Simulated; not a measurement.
# ZnGe2N2: what a guessed cell relaxes into, part 3 of 4

Where does this trial cell of ZnGe2N2 go when cell and atoms are let free?

DFT PBE, scalar-relativistic, plane waves, PAW. Earlier steps stand in the parts before.

### 4 Final relaxation

The end of the coarse run is made exact in the group found at a tolerance of 0.06 Å and reduced to its primitive cell.

input.yaml reads:

```yaml
crystal:
  lattice:
    - [-1.8454986141, 1.8454986141, 5.7318005531]
    - [1.8454986141, -1.8454986141, 5.7318005531]
    - [1.8454986141, 1.8454986141, -5.7318005531]
  atoms:
    - { symbol: Zn, position: [0.5, 0.5, 0.0] }
    - { symbol: Ge, position: [0.1774259647, 0.1774259647, 0.0] }
    - { symbol: Ge, position: [0.8225740353, 0.8225740353, 0.0] }
    - { symbol: "N", position: [0.75, 0.25, 0.5] }
    - { symbol: "N", position: [0.25, 0.75, 0.5] }
basis:
  ecutwfc: 420
kpoints:
  mp_grid: { grid: [14, 14, 14] }
hamiltonian:
  xc: pbe
scf:
  occupations: { method: gaussian, width: 0.1 }
output:
  forces: true
  stress: true
  eigenvalues: true
  write_density: true
  write_potential: true
  elf: true
  volumetric_format: npy
relax:
  adjacent_minimum: "off"
  f_tol: 0.01
  max_steps: 80
  cell: { stress_tol: 0.05 }
```

Run with:

```console
$ dft run input.yaml --threads 1 --pin off --max-ram 2560MiB --backend cpu --events-out ev --progress --plain --runs-dir out
```

Log:

```text
Warning: RAYON_NUM_THREADS=1 ignored (pool sized by the plan → 1); use --threads N
basis.fft_grid_basis auto: the FFT boxes are laid along the combinations [[1, -1, 0], [0, 1, 0], [1, 0, 1]] of the cell's own vectors, 5.220, 6.298 and 3.691 Å long. The dense box has 36×45×25 points. Along the cell's own vectors, as sized, it would have 45×45×45, 2.25 times as many. Of the 16 symmetry operations that the crystal satisfies within crystal.symmetry.tolerance (time reversal apart; of a slab, those that keep its plane) the dense box along the cell's own vectors carries 16, and the one as laid loses 14 of those. basis.fft_grid_basis: typed keeps the cell's own vectors: state it where this run's energies or levels are differenced outside the engine with another run's, or held beside a run that keeps those vectors. Those combinations have planes normal to reciprocal vector 3, as the cell's own vectors have. Each planar average written beside output.write_density, output.write_potential has a row for each plane of the box: 25. The volumetric files lie along those combinations, not along the cell's own vectors: a cube or XSF file states them, and fields.json those of NumPy files.
Engine: dft, x86_64-unknown-linux-gnu
Pseudopotentials: kind: paw
Pseudopotential: Zn, paw, valence charge 12, recommended cutoff 420 eV (normal), Zn.paw
Pseudopotential: Ge, paw, valence charge 14, recommended cutoff 420 eV (normal), Ge.paw
Pseudopotential: N, paw, valence charge 5, recommended cutoff 420 eV (normal), N.paw
Functional definition: PBE
  parameter kappa = 0.804
  parameter beta = 0.06672455060314922
  exchange = pbe_x(kappa = kappa, mu = beta*pi^2/3)
  correlation = pbe_c(beta = beta)
Crystal: 5 atoms, lattice volume = 78.087 Å³
Basis set: ecut = 420 eV, 1559 PW (Γ), FFT grids on a1−a2, a2, a1+a3, exchange–correlation on 72×90×50 points (8 copies of the dense FFT grid, shifted against one another)
Bands: 30, of which v1, the nominal top of the filled ones, is band 25 counted from 1 (24 counted from 0)
Symmetry: 16 space group operations
Space group: I4/mmm (ITA 139), of the structure as read, at distance tolerance 4.3e-5 Å
k-points: 244 of 2744
Non-local potential: Zn, projectors of the file, l = 0: 2, l = 1: 2, l = 2: 3, l = 3: 1
Non-local potential: Ge, projectors of the file, l = 0: 2, l = 1: 2, l = 2: 3, l = 3: 1
Non-local potential: N, projectors of the file, l = 0: 2, l = 1: 2, l = 2: 1
PAW form: soft (Blöchl's): semilocal exchange-correlation on the pseudo side does not see the compensation charge
PAW one-centre angular grid: Zn, 590 points (default); XC on 64 Gauss nodes
PAW one-centre angular grid: Ge, 590 points (default); XC on 64 Gauss nodes
PAW one-centre angular grid: N, 110 points (default); XC on 64 Gauss nodes
Initial density: superposition of atomic densities (neutral atoms: chi_scale 0, normalization atom), corrected by the library's trained network
Initial wavefunctions: pseudopotential atomic-orbital guess
Functional: x = pbe(κ = 0.804, μ = 0.2195149727645171), c = pbe(β = 0.06672455060314922)
SCF iter   1: F=—  HF=-12673.646932 eV  |F-HF|=—  |Δ(HF+E_count)|=         —  Δρ=4.95e-3  dr2=3.77e-2  ethr=1.77e-3  ⟨swp⟩=5.5  Hψ=30071  notcnv=0
preconditioner: auto → Kerker (q_TF=auto, 2.533 Å⁻¹)  [metal: Δε(μ)=0.011 eV  Ē_g=16.995 eV  σ=0.100 eV  W_gap=0.06  n_scr=24 (ndim 8)  ℏωp=29.7 eV  f_vac=0.000  D(μ)=2.22/eV (n_scr^D=12)]
SCF iter   2: F=—  HF=-12673.643147 eV  |F-HF|=—  |Δ(HF+E_count)|=   3.78e-3  Δρ=3.18e-3  dr2=1.94e-2  ethr=7.54e-5  ⟨swp⟩=1.0  Hψ=9272  notcnv=0
SCF iter   3: F=—  HF=-12673.640758 eV  |F-HF|=—  |Δ(HF+E_count)|=   2.39e-3  Δρ=1.74e-3  dr2=3.00e-3  ethr=3.88e-5  ⟨swp⟩=2.1  Hψ=10367  notcnv=0  defer=1
SCF iter   4: F=—  HF=-12673.639285 eV  |F-HF|=—  |Δ(HF+E_count)|=   1.47e-3  Δρ=6.85e-4  dr2=3.81e-4  ethr=6.00e-6  ⟨swp⟩=2.0  Hψ=13019  notcnv=0
SCF iter   5: F=—  HF=-12673.639332 eV  |F-HF|=—  |Δ(HF+E_count)|=   4.78e-5  Δρ=4.18e-4  dr2=1.18e-4  ethr=7.62e-7  ⟨swp⟩=2.0  Hψ=13267  notcnv=0
SCF iter   6: F=—  HF=-12673.639213 eV  |F-HF|=—  |Δ(HF+E_count)|=   1.19e-4  Δρ=1.55e-4  dr2=2.74e-5  ethr=2.36e-7  ⟨swp⟩=2.0  Hψ=13147  notcnv=0
SCF iter   7: F=—  HF=-12673.639202 eV  |F-HF|=—  |Δ(HF+E_count)|=   1.09e-5  Δρ=7.52e-5  dr2=4.69e-6  ethr=5.49e-8  ⟨swp⟩=2.0  Hψ=13239  notcnv=0
SCF iter   8: F=—  HF=-12673.639200 eV  |F-HF|=—  |Δ(HF+E_count)|=   2.36e-6  Δρ=2.27e-5  dr2=6.30e-7  ethr=9.38e-9  ⟨swp⟩=2.0  Hψ=13138  notcnv=0
SCF iter   9: F=-12673.639200 eV  HF=-12673.639200 eV  |F-HF|=1.18e-9  |Δ(HF+E_count)|=   1.35e-7  Δρ=5.24e-6  dr2=3.16e-8  ethr=2.00e-10  ⟨swp⟩=8.2  Hψ=49354  notcnv=0
SCF 1 converged in 9 iterations: F = -12673.639200 eV  dr2 = 3.16e-8
relax step   1: F+E_penalty+E_count = -12673.63920000 eV  Δ(F+E_penalty+E_count) = +0.000e0 eV  max|allowed force component| = 5.658e-2 eV/Å  Δτ_max = 0.0000 Å  P = +0.191 GPa  Ω = 78.087 Å³  (9 SCF iters, dr2 threshold 1.00e-7 eV, accepted)
[... from here on, the SCF cycles and remarks between the steps are left out ...]
relax step   2: F+E_penalty+E_count = -12673.64020650 eV  Δ(F+E_penalty+E_count) = -1.006e-3 eV  max|allowed force component| = 4.626e-2 eV/Å  Δτ_max = 0.0060 Å  P = -0.000 GPa  Ω = 78.294 Å³  energy of the carried Pulay correction = -3.561e-4 eV  (6 SCF iters, dr2 threshold 3.93e-7 eV, accepted)
relax step   3: F+E_penalty+E_count = -12673.64173863 eV  Δ(F+E_penalty+E_count) = -1.532e-3 eV  max|allowed force component| = 1.739e-3 eV/Å  Δτ_max = 0.0109 Å  P = -0.178 GPa  Ω = 78.281 Å³  energy of the carried Pulay correction = -3.327e-4 eV  (7 SCF iters, dr2 threshold 1.91e-7 eV, accepted)
relax step   4: F+E_penalty+E_count = -12673.64274927 eV  Δ(F+E_penalty+E_count) = -1.011e-3 eV  max|allowed force component| = 7.270e-3 eV/Å  Δτ_max = 0.0013 Å  P = -0.098 GPa  Ω = 77.921 Å³  energy of the carried Pulay correction = +2.855e-4 eV  (6 SCF iters, dr2 threshold 1.10e-7 eV, accepted)
relax step   5: F+E_penalty+E_count = -12673.64366946 eV  Δ(F+E_penalty+E_count) = -9.202e-4 eV  max|allowed force component| = 1.076e-2 eV/Å  Δτ_max = 0.0058 Å  P = -0.039 GPa  Ω = 77.513 Å³  energy of the carried Pulay correction = +9.908e-4 eV  (7 SCF iters, dr2 threshold 3.30e-8 eV, accepted)
relax step   6: F+E_penalty+E_count = -12673.64409052 eV  Δ(F+E_penalty+E_count) = -4.211e-4 eV  max|allowed force component| = 6.617e-4 eV/Å  Δτ_max = 0.0002 Å  P = -0.005 GPa  Ω = 77.312 Å³  energy of the carried Pulay correction = +1.340e-3 eV  (7 SCF iters, dr2 threshold 1.25e-8 eV, accepted)
relax step   7: F+E_penalty+E_count = -12673.64353840 eV  Δ(F+E_penalty+E_count) = +5.521e-4 eV  max|allowed force component| = 7.444e-4 eV/Å  Δτ_max = 0.0000 Å  P = -0.015 GPa  Ω = 77.312 Å³  stress off target by 9.59e-2 GPa  SCF on the basis re-selected at this cell (its energy is not comparable with the rows above)  (7 SCF iters)
relax step   8: F+E_penalty+E_count = -12673.64478886 eV  Δ(F+E_penalty+E_count) = -1.250e-3 eV  max|allowed force component| = 4.723e-3 eV/Å  Δτ_max = 0.0038 Å  P = +0.035 GPa  Ω = 76.694 Å³  energy of the carried Pulay correction = +9.436e-4 eV  (8 SCF iters, dr2 threshold 2.30e-8 eV, accepted)
relax step   9: F+E_penalty+E_count = -12673.64503073 eV  Δ(F+E_penalty+E_count) = -2.419e-4 eV  max|allowed force component| = 6.252e-4 eV/Å  Δτ_max = 0.0013 Å  P = +0.008 GPa  Ω = 76.550 Å³  energy of the carried Pulay correction = +1.156e-3 eV  (7 SCF iters, dr2 threshold 6.82e-9 eV, accepted)
relax step  10: F+E_penalty+E_count = -12673.64539123 eV  Δ(F+E_penalty+E_count) = -3.605e-4 eV  max|allowed force component| = 7.723e-4 eV/Å  Δτ_max = 0.0015 Å  P = +0.001 GPa  Ω = 76.326 Å³  energy of the carried Pulay correction = +1.489e-3 eV  (9 SCF iters, accepted)
relax step  11: F+E_penalty+E_count = -12673.64580923 eV  Δ(F+E_penalty+E_count) = -4.180e-4 eV  max|allowed force component| = 1.648e-3 eV/Å  Δτ_max = 0.0015 Å  P = +0.003 GPa  Ω = 76.083 Å³  energy of the carried Pulay correction = +1.851e-3 eV  (9 SCF iters, accepted)
relax step  12: F+E_penalty+E_count = -12673.64735959 eV  Δ(F+E_penalty+E_count) = -1.550e-3 eV  max|allowed force component| = 6.373e-3 eV/Å  Δτ_max = 0.0037 Å  P = +0.019 GPa  Ω = 75.459 Å³  energy of the carried Pulay correction = +2.777e-3 eV  (10 SCF iters, accepted)
relax step  13: F+E_penalty+E_count = -12673.67049223 eV  Δ(F+E_penalty+E_count) = -2.313e-2 eV  max|allowed force component| = 9.098e-2 eV/Å  Δτ_max = 0.0154 Å  P = +0.192 GPa  Ω = 72.772 Å³  energy of the carried Pulay correction = +6.694e-3 eV  (9 SCF iters, dr2 threshold 7.19e-8 eV, accepted)
relax step  14: F+E_penalty+E_count = -12673.72898259 eV  Δ(F+E_penalty+E_count) = -5.849e-2 eV  max|allowed force component| = 3.252e-1 eV/Å  Δτ_max = 0.0226 Å  P = +0.117 GPa  Ω = 70.019 Å³  energy of the carried Pulay correction = +1.057e-2 eV  (7 SCF iters, dr2 threshold 5.00e-7 eV, accepted)
relax step  15: F+E_penalty+E_count = -12673.81662184 eV  Δ(F+E_penalty+E_count) = -8.764e-2 eV  max|allowed force component| = 4.410e-1 eV/Å  Δτ_max = 0.0505 Å  P = +0.601 GPa  Ω = 66.780 Å³  energy of the carried Pulay correction = +1.504e-2 eV  (8 SCF iters, dr2 threshold 5.00e-7 eV, accepted)
relax step  16: F+E_penalty+E_count = -12673.86883765 eV  Δ(F+E_penalty+E_count) = -5.222e-2 eV  max|allowed force component| = 3.979e-1 eV/Å  Δτ_max = 0.1263 Å  P = -0.552 GPa  Ω = 63.977 Å³  energy of the carried Pulay correction = +1.859e-2 eV  (9 SCF iters, dr2 threshold 5.00e-7 eV, accepted)
relax step  17: F+E_penalty+E_count = -12673.79939531 eV  Δ(F+E_penalty+E_count) = +6.944e-2 eV  max|allowed force component| = 6.423e-1 eV/Å  Δτ_max = 0.0704 Å  P = +6.634 GPa  Ω = 61.005 Å³  energy of the carried Pulay correction = +2.251e-2 eV  (8 SCF iters, dr2 threshold 5.00e-7 eV, rejected (line search))
relax step  18: F+E_penalty+E_count = -12673.87909319 eV  Δ(F+E_penalty+E_count) = -1.026e-2 eV  max|allowed force component| = 5.078e-2 eV/Å  Δτ_max = 0.0473 Å  P = -0.439 GPa  Ω = 64.635 Å³  energy of the carried Pulay correction = +1.770e-2 eV  (12 SCF iters, accepted)
relax step  19: F+E_penalty+E_count = -12673.88043743 eV  Δ(F+E_penalty+E_count) = -1.344e-3 eV  max|allowed force component| = 2.156e-3 eV/Å  Δτ_max = 0.0076 Å  P = -0.011 GPa  Ω = 64.355 Å³  energy of the carried Pulay correction = +1.813e-2 eV  (6 SCF iters, dr2 threshold 5.00e-7 eV, accepted)
relax step  20: F+E_penalty+E_count = -12673.87965280 eV  Δ(F+E_penalty+E_count) = +7.846e-4 eV  max|allowed force component| = 2.779e-3 eV/Å  Δτ_max = 0.0000 Å  P = +0.062 GPa  Ω = 64.355 Å³  stress off target by 1.79e-1 GPa  SCF on the basis re-selected at this cell (its energy is not comparable with the rows above)  (9 SCF iters)
relax step  21: F+E_penalty+E_count = -12673.87989154 eV  Δ(F+E_penalty+E_count) = -2.387e-4 eV  max|allowed force component| = 1.060e-3 eV/Å  Δτ_max = 0.0006 Å  P = +0.011 GPa  Ω = 64.315 Å³  energy of the carried Pulay correction = +8.290e-5 eV  (6 SCF iters, dr2 threshold 8.00e-8 eV, accepted)
relax step  22: F+E_penalty+E_count = -12673.87981091 eV  Δ(F+E_penalty+E_count) = +8.063e-5 eV  max|allowed force component| = 1.110e-3 eV/Å  Δτ_max = 0.0000 Å  P = +0.010 GPa  Ω = 64.315 Å³  stress off target by 1.08e-2 GPa  SCF on the basis re-selected at this cell (its energy is not comparable with the rows above)  (6 SCF iters)
basis re-selected at this cell: Δ(F+E_penalty+E_count) = +8.063e-5 eV, ΔP = -0.002 GPa vs the last step (what re-selecting the basis moved, of the pressure what is left beyond the Pulay correction that the steps carried, after the strain that the cell walked since its last selection, with what the two solves' SCF thresholds leave and, on support functions, any second-order correction that the steps lacked; it is no measure of the basis error at this ecutwfc). This SCF's stress stands 1.08e-2 GPa from its target on what of the cell is left free (relax.cell.stress_tol is 5.00e-2 GPa) and its largest allowed force component is 1.11e-3 eV/Å (relax.f_tol is 1.00e-2 eV/Å): within both
SCF converged after 6 iterations
Free energy (F): -12673.879811 eV
Harris-Foulkes:  -12673.879811 eV  (|F-HF|=3.64e-12)
Internal energy: -12673.875124 eV  (E = F + TS)
E sigma→0 (E₀):  -12673.877467 eV
Entropy (-TS):   -0.004687 eV (-0.937 meV/atom)
Fermi energy:    11.072640 eV
--- Per-component energies (eV) ---
  E_band       = -146.201856
  E_kinetic    = 610.410764
  E_local      = -6211.999821  (includes V_loc(G=0)·N_el)
  E_nonlocal   = 1544.117333
  E_hartree    = 2651.714296
  E_xc         = -406.795666
  E_vxc        = -331.793498  (∫ρ·V_xc dr)
  E_paw        = -6121.781883  (= ΣΔE_a)
  E_vpaw       = -1060.365571  (= ΣTr[D̂ρ^β])
  E_aug_tail   = 0.000497  (compensation charges beyond the density's cutoff)
  E_ewald      = -4739.540643
  E_smearing   = -0.004687  (= −TS)
  E_closure    = 0.000000  (closes the sum)
  Σ components = -12673.879811   (vs F -12673.879811, Δ=0.00e0)
--- Forces (eV/Å), atoms counted from 1 ---
  atom   1  Zn     0.00000000     0.00000000     0.00000000
  atom   2  Ge    -0.00000000     0.00000000    -0.00111000
  atom   3  Ge    -0.00000000     0.00000000     0.00111000
  atom   4  N     -0.00000000     0.00000000     0.00000000
  atom   5  N     -0.00000000     0.00000000     0.00000000
  max |Σ_I F_I| component: 1.56e-17 eV/Å
--- Stress (GPa, compression-positive) ---
        0.010795       0.000000      -0.000000
        0.000000       0.010795       0.000000
        0.000000       0.000000       0.007496
  P = ⅓ Tr σ = 0.0097 GPa (0.097 kbar)
--- Band table (eV; the first three rows and the last of 244) ---
  k-point 0: bands = ["-13.9908", "-13.9764", "-13.9310", "-13.9310", "-13.9241", "-13.9241", "-13.9074", "-13.9032", "-13.8881", "-13.8472", "-6.4104", "-1.7912", "3.7914", "3.8622", "3.8622", "3.9540", "4.3539", "4.4928", "5.0835", "5.2018", "5.2018", "8.6438", "8.6438", "8.9928", "9.1399", "11.4238", "12.8192", "12.8192", "13.2168", "15.8218"]
[... 3 lines left out ...]
--- Relaxed structure (19 steps of the walk, 18 accepted, 3 SCFs on fresh bases) ---
  F+E_penalty+E_count = -12673.87981091 eV   max|allowed force component| = 1.110e-3 eV/Å   (the final SCF, on the basis selected at the relaxed cell)
  cell:  # Å, volume = 64.3149 Å³
    - [-1.932224575287081, 1.932224575287081, 4.306617964030662]
    - [1.932224575287081, -1.932224575287081, 4.306617964030662]
    - [1.932224575287081, 1.932224575287081, -4.306617964030662]
  atoms:
    - { symbol: Zn, position: [0.5, 0.5, -3.879773399190708e-34] }
    - { symbol: Ge, position: [0.16196267620501759, 0.16196267620501759, 2.035339641931953e-34] }
    - { symbol: Ge, position: [0.8380373237949823, 0.8380373237949823, 5.799931916329047e-36] }
    - { symbol: N, position: [0.75, 0.25000000000000006, 0.5] }
    - { symbol: N, position: [0.25000000000000006, 0.75, 0.5] }
```

Run time: 9.4 min. Hardware: 1 thread of Intel Xeon Platinum 8488C (Sapphire Rapids), shared host; peak memory 0.78 GiB.

Step by step:

| step | energy from step 1 (eV/cell) | largest force component (eV/Å) | pressure (GPa) | volume (Å³) |
| --- | --- | --- | --- | --- |
| 1 | 0.0000 | 0.0566 | 0.19 | 78.09 |
| 2 | -0.0010 | 0.0463 | 0.00 | 78.29 |
| 3 | -0.0025 | 0.0017 | -0.18 | 78.28 |
| 4 | -0.0035 | 0.0073 | -0.10 | 77.92 |
| 5 | -0.0045 | 0.0108 | -0.04 | 77.51 |
| 6 | -0.0049 | 0.0007 | 0.00 | 77.31 |
| 7 | -0.0043 | 0.0007 | -0.02 | 77.31 |
| 8 | -0.0056 | 0.0047 | 0.03 | 76.69 |
| 9 | -0.0058 | 0.0006 | 0.01 | 76.55 |
| 10 | -0.0062 | 0.0008 | 0.00 | 76.33 |
| 11 | -0.0066 | 0.0016 | 0.00 | 76.08 |
| 12 | -0.0082 | 0.0064 | 0.02 | 75.46 |
| 13 | -0.0313 | 0.0910 | 0.19 | 72.77 |
| 14 | -0.0898 | 0.3252 | 0.12 | 70.02 |
| 15 | -0.1774 | 0.4410 | 0.60 | 66.78 |
| 16 | -0.2296 | 0.3979 | -0.55 | 63.98 |
| 17 | -0.1602 | 0.6423 | 6.63 | 61.00 |
| 18 | -0.2399 | 0.0508 | -0.44 | 64.63 |
| 19 | -0.2412 | 0.0022 | -0.01 | 64.36 |
| 20 | -0.2405 | 0.0028 | 0.06 | 64.36 |
| 21 | -0.2407 | 0.0011 | 0.01 | 64.31 |
| 22 | -0.2406 | 0.0011 | 0.01 | 64.31 |

Step 1 is the start. Steps 7, 20, 22 each repeat the geometry before them on a plane-wave basis chosen anew, so the energy can jump there without any move. Step 17 was tried and not accepted.

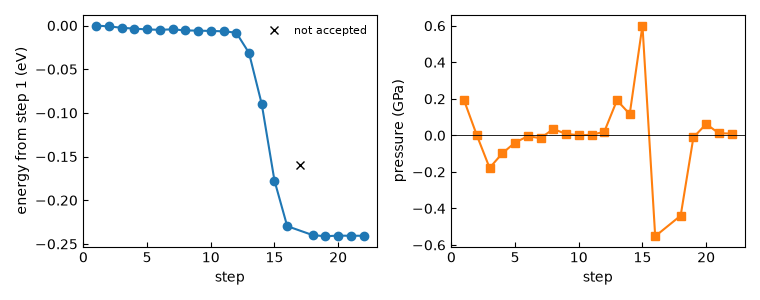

Energy and pressure along the relaxation.

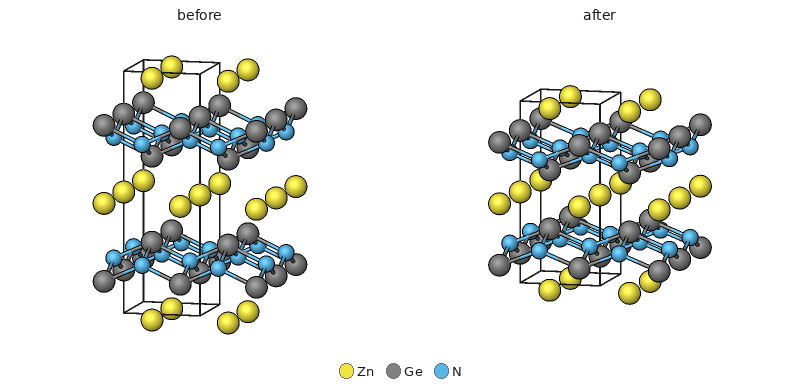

Before and after, at one scale.

Lengths and angles in the start's conventional setting:

|  | before | after | change |
| --- | --- | --- | --- |
| a (Å) | 3.691 | 3.864 | +4.7 % |
| b (Å) | 3.691 | 3.864 | +4.7 % |
| c (Å) | 11.464 | 8.613 | -24.9 % |
| volume (Å³/atom) | 15.62 | 12.86 | -17.6 % |
| shortest distance (Å) | 2.024 | 2.076 | +2.5 % |
| space group (0.01 Å) | I4/mmm | I4/mmm | same |

The run keeps the 16 symmetry operations of the start, so it could not have lowered the symmetry.

The maps below are laid out on this run's own conventional cell (a, b, c = 3.864, 3.864, 8.613 Å).

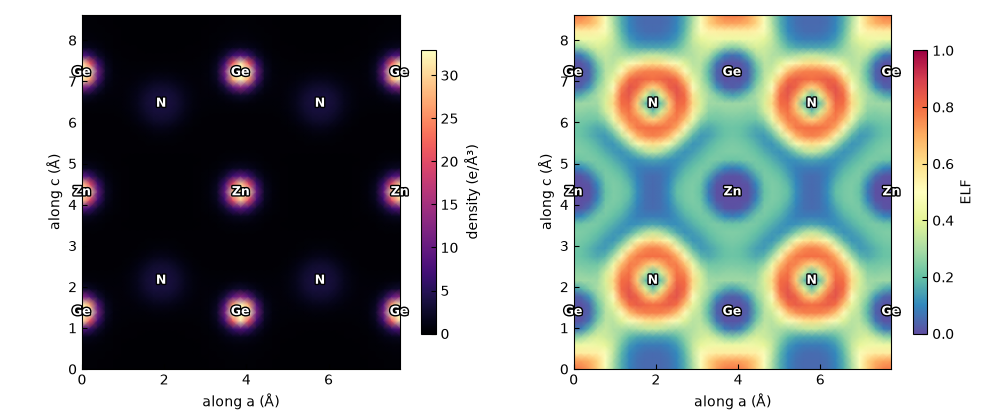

Density (left) and ELF (right) in a lattice plane of the grid's cell (edges 3.86 and 8.61 Å, at 0.000 of the third edge), which holds Zn and Ge and N. Only atoms in the plane are labelled; the density scale stops at 32.88 e/Å³. Both are smooth fields of the valence electrons: close to the nuclei they are not physical.

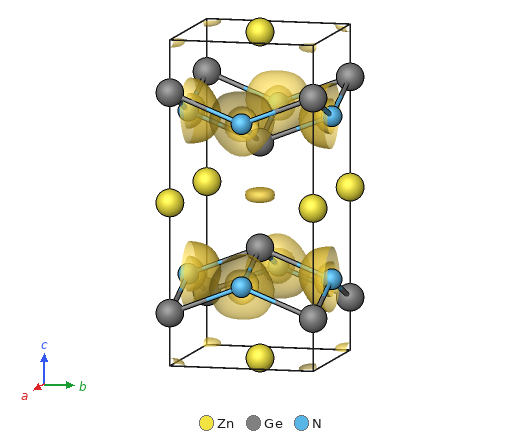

Surface of ELF = 0.72, drawn in one cell.

Maxima of ELF outside the ion cores: 0.85 on the N–Ge line, 0.7 Å from N; 0.78 on the Ge–Ge line, 1.4 Å from Ge.

(Continued in part 4 of 4.)
